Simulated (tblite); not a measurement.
# C4H9NS2Si2: saddle-point search

System: C4H9NS2Si2.
Method: GFN2-xTB saddle search (eigenvector following) and harmonic vibrations, gas phase (tblite 0.8.0).

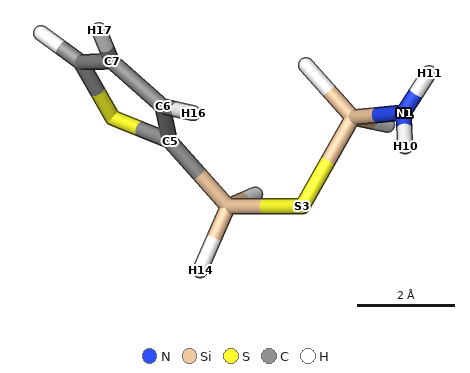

*The input geometry (stick view, seen at a tilt; atoms are numbered from 1 in the order of the input).*

The input:
```
{"job": {"xc": "GFN2-xTB", "basis": "xTB", "kind": "saddle"}, "charge": 0, "multiplicity": 1}
N      3.682190     0.524243     0.627357
Si     2.357656     0.456406    -0.441350
S      1.668004    -1.575434    -0.179020
Si    -0.174991    -1.603776    -1.255477
C     -1.411165    -0.528539    -0.353485
C     -1.370821    -0.025097     0.915820
C     -2.512394     0.725761     1.265953
C     -3.417873     0.788433     0.256356
S     -2.893732    -0.072689    -1.134318
H      3.968107    -0.266461     1.176244
H      4.145973     1.374531     0.886265
H      1.272092     1.373922    -0.098227
H      2.767405     0.615379    -1.835298
H     -0.548301    -3.012126    -1.268463
H      0.026304    -1.073005    -2.601814
H     -0.538808    -0.190462     1.577407
H     -2.656227     1.195660     2.223052
H     -4.363418     1.293253     0.238998
```

The first line tells a small driver script what to run in tblite; the rest is the geometry in Å.

Run on 1 CPU thread, shared host.

Run as:
```bash
OMP_NUM_THREADS=1 python <driver script> task.json out
```

Output:
```
step      E/eV     max force
  0    -709.55160   0.0504
  1    -709.55447   0.1206
  2    -709.55380   0.0388
  3    -709.55510   0.0453
  4    -709.55590   0.1038
  5    -709.55557   0.0380
  6    -709.55594   0.0326
  7    -709.55632   0.0276
  8    -709.55669   0.0339
  9    -709.55688   0.0328
 10    -709.55633   0.2020
 11    -709.55701   0.0115
 12    -709.55705   0.0145
 13    -709.55706   0.0024
lowest wavenumbers (cm-1): -250.1 20.4 30.3 49.2 82.2 113.4
```

Trajectory as extended XYZ (Å, eV, eV/Å), 12 frames, from step=0 to step=13:
```
18
Properties=species:S:1:pos:R:3:forces:R:3 step=0 energy=-709.55160
N     3.6822    0.5242    0.6274   -0.0230  -0.0030   0.0010
Si    2.3577    0.4564   -0.4414    0.0250   0.0000   0.0100
S     1.6680   -1.5754   -0.1790    0.0230   0.0140  -0.0060
Si   -0.1750   -1.6038   -1.2555    0.0140   0.0180   0.0030
C    -1.4112   -0.5285   -0.3535   -0.0270  -0.0170   0.0390
C    -1.3708   -0.0251    0.9158   -0.0120  -0.0180  -0.0360
C    -2.5124    0.7258    1.2660    0.0070   0.0040   0.0000
C    -3.4179    0.7884    0.2564   -0.0020  -0.0010  -0.0130
S    -2.8937   -0.0727   -1.1343   -0.0020   0.0090  -0.0080
H     3.9681   -0.2665    1.1762   -0.0140  -0.0130   0.0170
H     4.1460    1.3745    0.8863    0.0180   0.0100  -0.0140
H     1.2721    1.3739   -0.0982    0.0170  -0.0060  -0.0010
H     2.7674    0.6154   -1.8353   -0.0320   0.0020  -0.0020
H    -0.5483   -3.0121   -1.2685   -0.0220   0.0310   0.0210
H     0.0263   -1.0730   -2.6018    0.0060  -0.0020  -0.0060
H    -0.5388   -0.1905    1.5774    0.0090  -0.0140   0.0060
H    -2.6562    1.1957    2.2231    0.0260  -0.0030  -0.0070
H    -4.3634    1.2933    0.2390   -0.0120  -0.0110  -0.0030
18
Properties=species:S:1:pos:R:3:forces:R:3 step=1 energy=-709.55447
N     3.7013    0.5160    0.6173    0.0410   0.0960   0.0190
Si    2.3576    0.4655   -0.4277    0.0240   0.0070   0.0070
S     1.6674   -1.5649   -0.1616    0.0130   0.0080  -0.0040
Si   -0.1698   -1.5976   -1.2478    0.0080   0.0110   0.0020
C    -1.4161   -0.5278   -0.3541   -0.0170  -0.0110   0.0260
C    -1.3851   -0.0301    0.9173   -0.0080  -0.0120  -0.0240
C    -2.5289    0.7199    1.2619    0.0040   0.0020  -0.0020
C    -3.4270    0.7866    0.2459    0.0000  -0.0010  -0.0080
S    -2.8920   -0.0679   -1.1449    0.0000   0.0060  -0.0030
H     3.9728   -0.2704    1.1799   -0.0080   0.0030   0.0070
H     4.2201    1.3526    0.8228   -0.0540  -0.1030  -0.0320
H     1.2811    1.3838   -0.0572    0.0150  -0.0080  -0.0020
H     2.7349    0.6346   -1.8297   -0.0220   0.0000   0.0070
H    -0.5458   -3.0050   -1.2557   -0.0140   0.0200   0.0140
H     0.0392   -1.0709   -2.5945    0.0040  -0.0020  -0.0030
H    -0.5583   -0.1999    1.5845    0.0050  -0.0080   0.0030
H    -2.6776    1.1862    2.2199    0.0160  -0.0020  -0.0050
H    -4.3736    1.2894    0.2237   -0.0070  -0.0070  -0.0020
18
Properties=species:S:1:pos:R:3:forces:R:3 step=2 energy=-709.55380
N     3.6861    0.5235    0.6263   -0.0230  -0.0190   0.0000
Si    2.3570    0.4623   -0.4360    0.0090  -0.0010   0.0030
S     1.6706   -1.5703   -0.1749    0.0120   0.0080  -0.0030
Si   -0.1717   -1.6016   -1.2524    0.0070   0.0080   0.0010
C    -1.4135   -0.5297   -0.3553   -0.0130  -0.0080   0.0180
C    -1.3766   -0.0318    0.9156   -0.0060  -0.0090  -0.0180
C    -2.5168    0.7219    1.2639    0.0030   0.0020   0.0000
C    -3.4183    0.7909    0.2510   -0.0010   0.0000  -0.0060
S    -2.8905   -0.0655   -1.1414    0.0000   0.0040  -0.0040
H     3.9674   -0.2666    1.1785   -0.0080  -0.0100   0.0110
H     4.1751    1.3663    0.8602    0.0280   0.0260  -0.0070
H     1.2756    1.3793   -0.0798    0.0070  -0.0020   0.0010
H     2.7473    0.6267   -1.8347   -0.0160   0.0030  -0.0010
H    -0.5524   -3.0077   -1.2539   -0.0100   0.0160   0.0110
H     0.0327   -1.0785   -2.6012    0.0030  -0.0010  -0.0030
H    -0.5481   -0.2042    1.5801    0.0040  -0.0070   0.0030
H    -2.6599    1.1894    2.2221    0.0120  -0.0020  -0.0030
H    -4.3639    1.2956    0.2319   -0.0060  -0.0060  -0.0020
18
Properties=species:S:1:pos:R:3:forces:R:3 step=3 energy=-709.55510
N     3.6967    0.5214    0.6180    0.0130   0.0330   0.0100
Si    2.3557    0.4680   -0.4295    0.0100   0.0030   0.0040
S     1.6711   -1.5644   -0.1656    0.0060   0.0040  -0.0020
Si   -0.1687   -1.6001   -1.2473    0.0040   0.0050   0.0010
C    -1.4152   -0.5296   -0.3554   -0.0090  -0.0040   0.0130
C    -1.3859   -0.0397    0.9187   -0.0040  -0.0070  -0.0140
C    -2.5258    0.7162    1.2630   -0.0010   0.0010  -0.0040
C    -3.4196    0.7946    0.2437    0.0030  -0.0010  -0.0010
S    -2.8843   -0.0548   -1.1501    0.0030   0.0030   0.0020
H     3.9669   -0.2643    1.1824   -0.0050   0.0040   0.0030
H     4.2147    1.3567    0.8217   -0.0140  -0.0400  -0.0160
H     1.2777    1.3837   -0.0587    0.0060  -0.0030   0.0010
H     2.7285    0.6383   -1.8323   -0.0110   0.0020   0.0030
H    -0.5504   -3.0056   -1.2436   -0.0060   0.0090   0.0070
H     0.0387   -1.0810   -2.5971    0.0020  -0.0010  -0.0020
H    -0.5631   -0.2200    1.5883    0.0000  -0.0040  -0.0010
H    -2.6733    1.1785    2.2230    0.0070  -0.0010  -0.0030
H    -4.3638    1.3019    0.2207   -0.0030  -0.0040  -0.0010
18
Properties=species:S:1:pos:R:3:forces:R:3 step=4 energy=-709.55590
N     3.7076    0.5166    0.6146    0.0400   0.0950   0.0120
Si    2.3542    0.4752   -0.4169    0.0070   0.0090  -0.0010
S     1.6712   -1.5578   -0.1558    0.0010   0.0010  -0.0010
Si   -0.1659   -1.5976   -1.2420    0.0010   0.0020   0.0000
C    -1.4186   -0.5295   -0.3564   -0.0010  -0.0020   0.0030
C    -1.3945   -0.0399    0.9176   -0.0020  -0.0010  -0.0030
C    -2.5361    0.7150    1.2578    0.0020   0.0000   0.0010
C    -3.4264    0.7922    0.2357   -0.0020   0.0000  -0.0040
S    -2.8848   -0.0561   -1.1564   -0.0020   0.0010  -0.0030
H     3.9861   -0.2733    1.1679    0.0000  -0.0210   0.0080
H     4.2571    1.3397    0.7893   -0.0490  -0.0740  -0.0280
H     1.2849    1.3910   -0.0206    0.0110  -0.0070  -0.0010
H     2.7005    0.6561   -1.8258   -0.0070  -0.0010   0.0140
H    -0.5484   -3.0028   -1.2329   -0.0020   0.0030   0.0020
H     0.0451   -1.0831   -2.5930    0.0010   0.0000   0.0000
H    -0.5741   -0.2202    1.5901    0.0020  -0.0020   0.0020
H    -2.6863    1.1774    2.2172    0.0020   0.0000   0.0000
H    -4.3718    1.2972    0.2095   -0.0010  -0.0010  -0.0010
18
Properties=species:S:1:pos:R:3:forces:R:3 step=5 energy=-709.55557
N     3.6984    0.5199    0.6195    0.0130   0.0310   0.0110
Si    2.3551    0.4715   -0.4246    0.0030   0.0010   0.0010
S     1.6718   -1.5617   -0.1640    0.0030   0.0020  -0.0010
Si   -0.1677   -1.5991   -1.2461    0.0020   0.0020   0.0000
C    -1.4166   -0.5299   -0.3564   -0.0040  -0.0020   0.0060
C    -1.3879   -0.0393    0.9171   -0.0020  -0.0030  -0.0060
C    -2.5282    0.7163    1.2606    0.0000   0.0000  -0.0010
C    -3.4219    0.7930    0.2413    0.0000   0.0000  -0.0010
S    -2.8855   -0.0567   -1.1519    0.0010   0.0010   0.0000
H     3.9707   -0.2682    1.1793   -0.0010   0.0020   0.0020
H     4.2314    1.3489    0.8089   -0.0110  -0.0340  -0.0130
H     1.2802    1.3868   -0.0445    0.0020  -0.0010   0.0020
H     2.7180    0.6470   -1.8292   -0.0060   0.0010   0.0010
H    -0.5508   -3.0042   -1.2383   -0.0030   0.0050   0.0030
H     0.0405   -1.0831   -2.5969    0.0010  -0.0010  -0.0010
H    -0.5652   -0.2191    1.5871    0.0000  -0.0020   0.0000
H    -2.6753    1.1795    2.2202    0.0030  -0.0010  -0.0010
H    -4.3670    1.2987    0.2178   -0.0020  -0.0020  -0.0010
18
Properties=species:S:1:pos:R:3:forces:R:3 step=7 energy=-709.55632
N     3.7241    0.5098    0.6050    0.0040   0.0240  -0.0020
Si    2.3574    0.4775   -0.4093    0.0080   0.0050   0.0040
S     1.6686   -1.5531   -0.1449    0.0000   0.0010   0.0000
Si   -0.1640   -1.5923   -1.2385    0.0000   0.0010   0.0000
C    -1.4218   -0.5278   -0.3562   -0.0010   0.0000   0.0020
C    -1.4008   -0.0361    0.9170   -0.0010  -0.0010  -0.0020
C    -2.5460    0.7145    1.2551    0.0000   0.0000  -0.0010
C    -3.4359    0.7860    0.2321    0.0000   0.0000   0.0000
S    -2.8895   -0.0620   -1.1583    0.0010   0.0010   0.0000
H     3.9933   -0.2779    1.1668    0.0000  -0.0020   0.0000
H     4.2866    1.3255    0.7635   -0.0130  -0.0230  -0.0080
H     1.2953    1.3954    0.0006    0.0050  -0.0030   0.0000
H     2.6891    0.6616   -1.8206   -0.0030   0.0000   0.0060
H    -0.5462   -2.9975   -1.2329    0.0000   0.0010   0.0010
H     0.0525   -1.0757   -2.5879    0.0000   0.0000   0.0000
H    -0.5802   -0.2122    1.5906   -0.0010  -0.0010   0.0000
H    -2.6985    1.1779    2.2137    0.0000  -0.0010  -0.0010
H    -4.3838    1.2863    0.2044    0.0000  -0.0010  -0.0010
18
Properties=species:S:1:pos:R:3:forces:R:3 step=8 energy=-709.55669
N     3.7534    0.5010    0.5839   -0.0280  -0.0040  -0.0170
Si    2.3569    0.4839   -0.3910    0.0270   0.0150   0.0140
S     1.6672   -1.5459   -0.1240    0.0000   0.0000   0.0000
Si   -0.1596   -1.5886   -1.2272   -0.0010   0.0010   0.0010
C    -1.4256   -0.5258   -0.3545   -0.0010   0.0010   0.0030
C    -1.4166   -0.0361    0.9195   -0.0010  -0.0010  -0.0030
C    -2.5658    0.7124    1.2485   -0.0010  -0.0010  -0.0030
C    -3.4468    0.7842    0.2177    0.0020  -0.0010   0.0010
S    -2.8867   -0.0609   -1.1691    0.0010   0.0010   0.0040
H     4.0372   -0.2934    1.1293   -0.0080   0.0020  -0.0080
H     4.3291    1.3095    0.7270   -0.0040   0.0020  -0.0060
H     1.3106    1.4022    0.0598    0.0170  -0.0130  -0.0060
H     2.6467    0.6804   -1.8107   -0.0050  -0.0010   0.0230
H    -0.5397   -2.9944   -1.2221    0.0000   0.0000   0.0000
H     0.0640   -1.0735   -2.5759    0.0000   0.0000   0.0010
H    -0.6018   -0.2122    1.6003   -0.0020   0.0000  -0.0010
H    -2.7275    1.1742    2.2064    0.0000  -0.0010  -0.0020
H    -4.3951    1.2830    0.1823    0.0010  -0.0010   0.0000
18
Properties=species:S:1:pos:R:3:forces:R:3 step=9 energy=-709.55688
N     3.7751    0.4969    0.5637   -0.0100   0.0220  -0.0180
Si    2.3569    0.4891   -0.3791    0.0240   0.0110   0.0130
S     1.6671   -1.5398   -0.1066    0.0000   0.0000   0.0000
Si   -0.1556   -1.5866   -1.2166   -0.0010   0.0010   0.0010
C    -1.4274   -0.5240   -0.3523   -0.0010   0.0030   0.0060
C    -1.4319   -0.0432    0.9254   -0.0010  -0.0020  -0.0070
C    -2.5827    0.7066    1.2459   -0.0050   0.0000  -0.0070
C    -3.4510    0.7886    0.2049    0.0060  -0.0010   0.0050
S    -2.8772   -0.0486   -1.1811    0.0040   0.0020   0.0100
H     4.0636   -0.2988    1.1042   -0.0010   0.0010  -0.0010
H     4.3625    1.3007    0.6893   -0.0220  -0.0240  -0.0040
H     1.3223    1.4061    0.0993    0.0100  -0.0070  -0.0030
H     2.6168    0.6938   -1.8030   -0.0030  -0.0010   0.0140
H    -0.5338   -2.9930   -1.2101    0.0000   0.0000   0.0000
H     0.0730   -1.0740   -2.5653    0.0000   0.0000   0.0000
H    -0.6259   -0.2267    1.6145   -0.0040   0.0010  -0.0040
H    -2.7544    1.1621    2.2052    0.0000  -0.0020  -0.0050
H    -4.3973    1.2908    0.1616    0.0020  -0.0010   0.0000
18
Properties=species:S:1:pos:R:3:forces:R:3 step=10 energy=-709.55633
N     3.7910    0.4970    0.5408   -0.0750  -0.1870   0.0150
Si    2.3434    0.4984   -0.3578    0.0310   0.0220   0.0110
S     1.6723   -1.5384   -0.0968    0.0000   0.0010  -0.0010
Si   -0.1514   -1.5966   -1.2042   -0.0020  -0.0010  -0.0010
C    -1.4249   -0.5270   -0.3512   -0.0040   0.0030   0.0000
C    -1.4430   -0.0548    0.9294   -0.0020   0.0000  -0.0050
C    -2.5904    0.7052    1.2379   -0.0100   0.0010  -0.0130
C    -3.4428    0.8033    0.1849    0.0110   0.0000   0.0150
S    -2.8577   -0.0308   -1.1980    0.0130  -0.0030   0.0110
H     4.1181   -0.3148    1.0396   -0.0610   0.0960  -0.0710
H     4.3654    1.3041    0.6758    0.0730   0.1060   0.0120
H     1.3220    1.4040    0.1730    0.0390  -0.0310  -0.0190
H     2.5526    0.7287   -1.7887   -0.0070  -0.0070   0.0560
H    -0.5274   -3.0035   -1.1844    0.0000   0.0010  -0.0010
H     0.0759   -1.0959   -2.5576    0.0000   0.0000  -0.0010
H    -0.6488   -0.2512    1.6291   -0.0090   0.0030  -0.0090
H    -2.7713    1.1562    2.1975   -0.0010   0.0000  -0.0020
H    -4.3829    1.3162    0.1309    0.0060  -0.0030   0.0030
18
Properties=species:S:1:pos:R:3:forces:R:3 step=11 energy=-709.55701
N     3.7787    0.4969    0.5560   -0.0030  -0.0020  -0.0020
Si    2.3493    0.4930   -0.3683    0.0080   0.0040   0.0040
S     1.6691   -1.5404   -0.1042    0.0000   0.0010   0.0000
Si   -0.1541   -1.5917   -1.2131    0.0000   0.0000   0.0000
C    -1.4258   -0.5260   -0.3527   -0.0010   0.0010   0.0020
C    -1.4337   -0.0462    0.9251    0.0000   0.0000  -0.0020
C    -2.5828    0.7077    1.2416   -0.0020   0.0000  -0.0020
C    -3.4467    0.7937    0.1975    0.0020   0.0000   0.0020
S    -2.8705   -0.0446   -1.1867    0.0020   0.0000   0.0030
H     4.0811   -0.3054    1.0794   -0.0040   0.0090  -0.0060
H     4.3632    1.3018    0.6832   -0.0060  -0.0070  -0.0010
H     1.3200    1.4033    0.1324    0.0060  -0.0040  -0.0020
H     2.5882    0.7107   -1.7937   -0.0020  -0.0010   0.0080
H    -0.5316   -2.9983   -1.2012    0.0000   0.0000   0.0000
H     0.0738   -1.0839   -2.5637    0.0000   0.0000   0.0000
H    -0.6310   -0.2332    1.6172   -0.0020   0.0000  -0.0020
H    -2.7566    1.1631    2.2004    0.0000   0.0000  -0.0020
H    -4.3909    1.2995    0.1509    0.0010   0.0000   0.0000
18
Properties=species:S:1:pos:R:3:forces:R:3 step=13 energy=-709.55706
N     3.7838    0.4985    0.5460   -0.0010  -0.0010   0.0000
Si    2.3411    0.4973   -0.3568    0.0010   0.0010   0.0000
S     1.6716   -1.5405   -0.0995    0.0000   0.0000   0.0000
Si   -0.1518   -1.5974   -1.2076    0.0000   0.0000   0.0000
C    -1.4239   -0.5278   -0.3527    0.0000   0.0000   0.0000
C    -1.4386   -0.0532    0.9270    0.0000   0.0000   0.0000
C    -2.5853    0.7066    1.2379   -0.0010   0.0000  -0.0010
C    -3.4407    0.8022    0.1876    0.0010   0.0000   0.0010
S    -2.8592   -0.0340   -1.1955    0.0010   0.0000   0.0010
H     4.1014   -0.3095    1.0508   -0.0010   0.0010  -0.0020
H     4.3684    1.3037    0.6699    0.0000   0.0000   0.0000
H     1.3182    1.4000    0.1690    0.0010  -0.0010  -0.0010
H     2.5553    0.7283   -1.7838    0.0000   0.0000   0.0020
H    -0.5287   -3.0041   -1.1892    0.0000   0.0000   0.0000
H     0.0756   -1.0956   -2.5605    0.0000   0.0000   0.0000
H    -0.6424   -0.2479    1.6243   -0.0010   0.0000  -0.0010
H    -2.7636    1.1592    2.1972    0.0000   0.0000   0.0000
H    -4.3812    1.3143    0.1359    0.0000   0.0000   0.0000
```

Results in brief:

| quantity | value |
| --- | --- |
| outcome | converged |
| total energy | −709.5571 eV |
| point group | C1 |
| wall time | 6.2 s |
| peak memory | 0.19 GiB |

Hardware: one thread of Arm Neoverse V2. The machine was shared with other jobs.
